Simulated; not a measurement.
```xyz
6
charge 1, multiplicity 1
C     0.3069    0.3983   -0.1557
Si   -0.6479    1.6607   -0.8922
O     0.0276   -0.1392    1.1912
H     0.7377    0.0250    1.8382
H     1.1681   -0.0965   -0.5997
H    -0.2281   -1.0797    1.1971
```

Work out the structure from the coordinates.

Formula CH₃OSi⁺. This geometry has Cs symmetry. Coordination: 1 C trigonal planar; 1 O trigonal pyramidal.

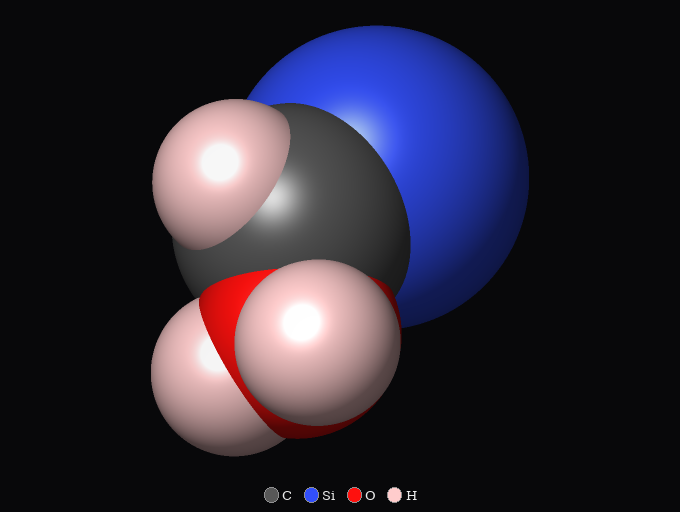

Source: calculation with the program.

The B3LYP-D4/def2-TZVPP run behind this (6 atoms in its input) took 1.5 s (wall time) on 2 threads of Arm Neoverse V2. The host was shared, so the time is rough. The program was a development build.
